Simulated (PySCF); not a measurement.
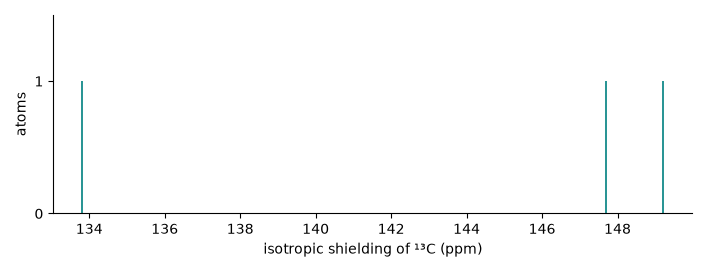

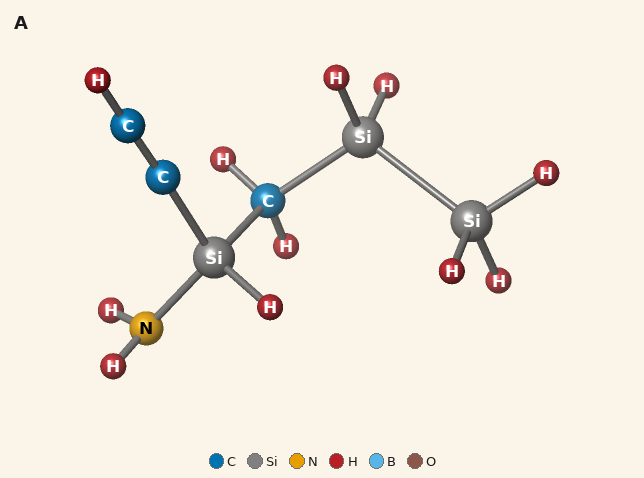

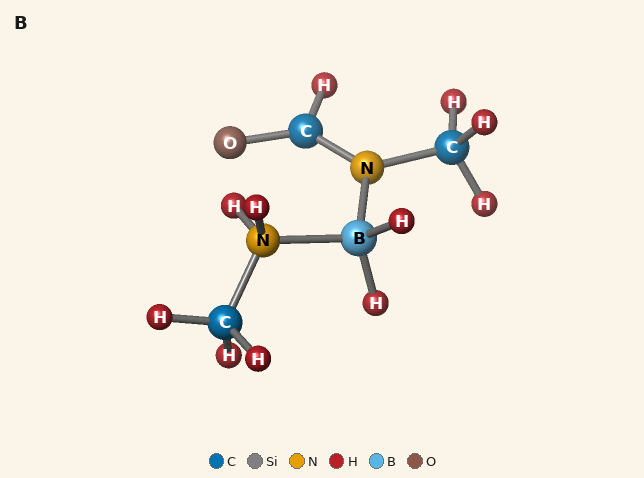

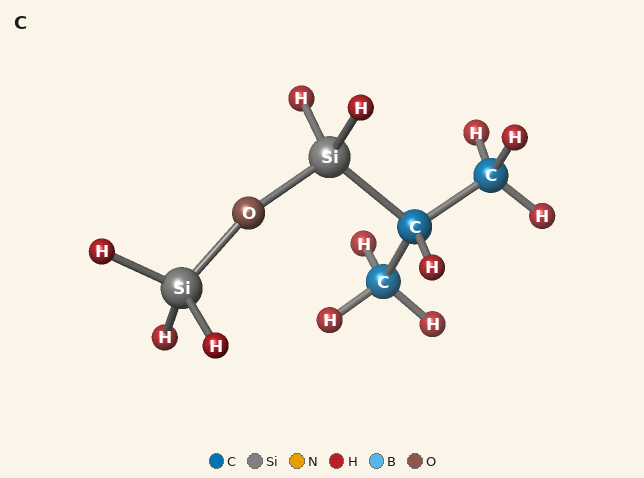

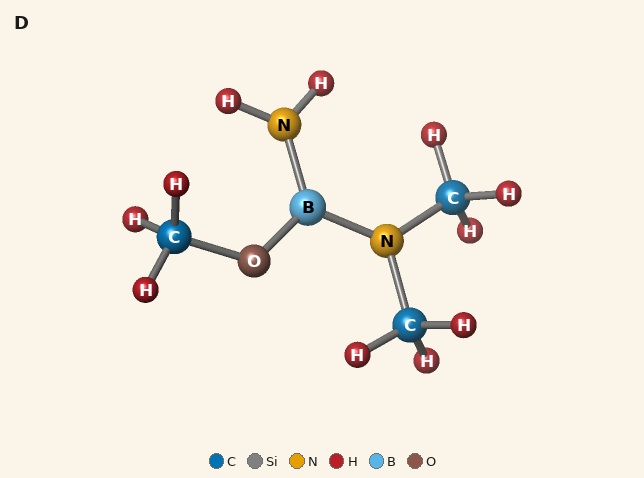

The sticks are computed shieldings of one of the molecules, for one fixed geometry (GFN2-xTB) with near-equal lines merged to their mean. Low shielding means a high chemical shift. Method: GIAO PBE0/pcSseg-1 NMR shielding, non-relativistic, gas phase (PySCF 2.14.0).

Match the spectrum to a structure.

D, `COB(N)N(C)C`. Its 3 C atoms give lines at 133.8, 147.7, 149.2 ppm.

The geometry is semi-empirical. Around B, Si such bond lengths and angles can be off by a tenth of an ångström or more and by several degrees, and values that hang on the shape move with them.

Cost: 4 timed runs behind this (PBE0/pcSseg-1 NMR shielding; inputs of 18 atoms) took 49 to 90 s of wall time each, on one thread of AMD EPYC or Intel Xeon at 2.5 GHz. The hosts were shared with other jobs, which can slow a run.
